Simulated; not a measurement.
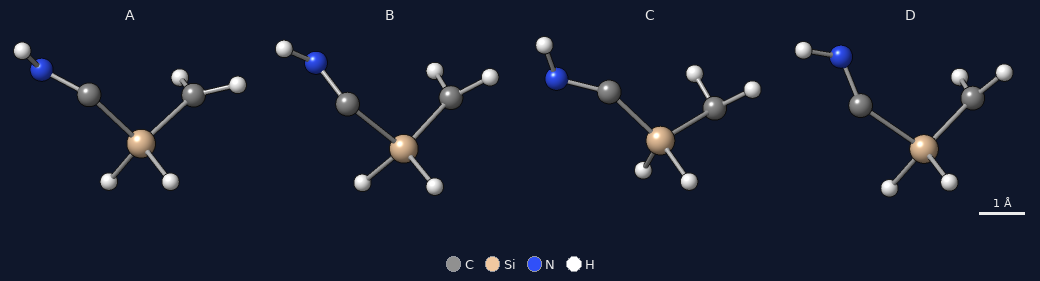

4 geometries from one relaxation of C2H5NSi, in shuffled order. The picture is a ball-and-stick view, seen at a tilt.

The run was meant to prepare an end point of a later path (hydrogen shift) calculation, from a guessed geometry; whether the relaxed structure still is that end point isn't judged here.

The calculation used UKS B3LYP/cc-pVDZ. Settings: collinear spin; force threshold 0.02 eV/Å; at most 50 steps.

**Put them in the order of the run, from the start to the converged end.**

C, A, B, D. They are steps 0, 3, 5, 12, at +152.7 kJ/mol, +30.7 kJ/mol, +13.3 kJ/mol relative to the last. Over 12 geometry steps the energy falls by 152.7 kJ/mol. Largest force component: 2.6 eV/Å at the start, 0.007 eV/Å at the end. The atom that moves furthest after the best rigid fit is the N atom (0.75 Å). By element the largest moves are N 0.75 Å, H 0.52 Å, C 0.38 Å, Si 0.32 Å. Some distances before and after: C–Si 1.776 → 1.962 Å, C–Si 1.893 → 1.794 Å, H–Si 1.440 → 1.492 Å, C–N 1.235 → 1.217 Å. Bond angles that change, for instance: C–Si–H 79.1° → 115.9°, C–Si–H 118.3° → 100.9°, C–Si–H 115.0° → 100.9°. The run took 31 s on 2 threads of Intel(R) Xeon(R) 6975P-C (Granite Rapids), on a shared host, peak memory 0.26 GiB.
